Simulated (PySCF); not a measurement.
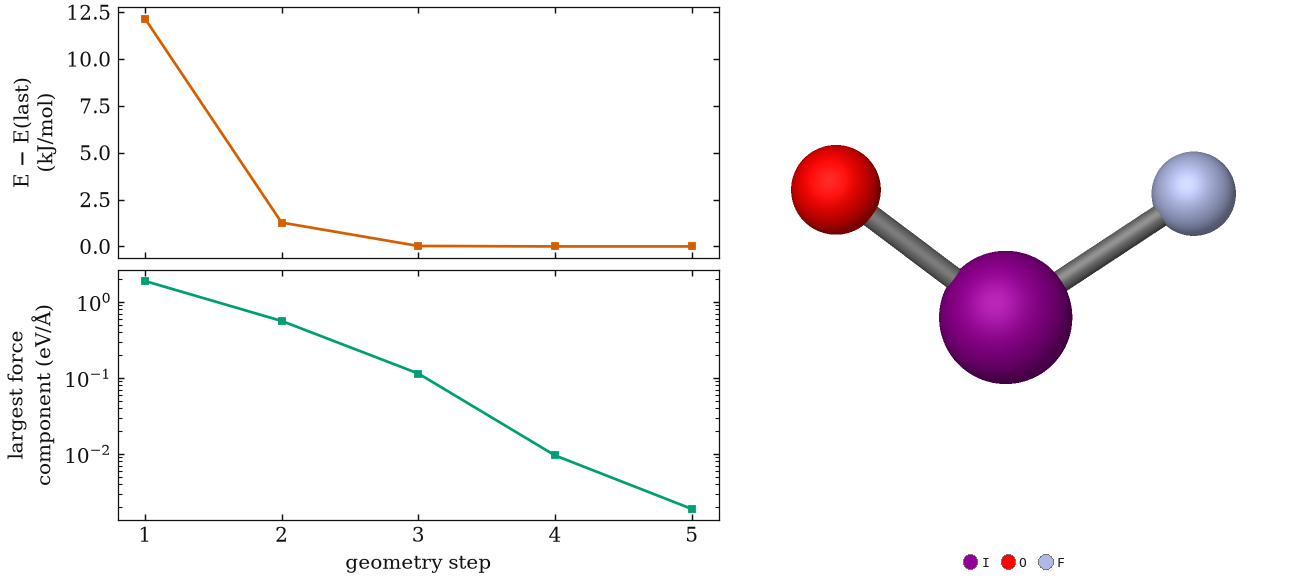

Beside the plot: the molecule at the start.

History of a geometry optimisation. The run: IOF molecule, by RKS-based PBE0, I def2-TZVP with ECP28, O def2-TZVP, F def2-TZVP; non-relativistic Hamiltonian with scalar-relativistic core potentials; density fitting (PySCF). The start has point group Cs, which is kept. A held symmetry can leave a saddle point.

The optimisation met its thresholds at geometry 5, counting the start as the first. The energy fell by about 12 kJ/mol from the first step to the last. The largest force component goes from about 1.9 eV/Å at the start to 1.9 × 10⁻³ eV/Å at the end.

Cost: the PySCF run behind this (3 atoms in its input) took 12 s on 4 threads (processor not recorded).
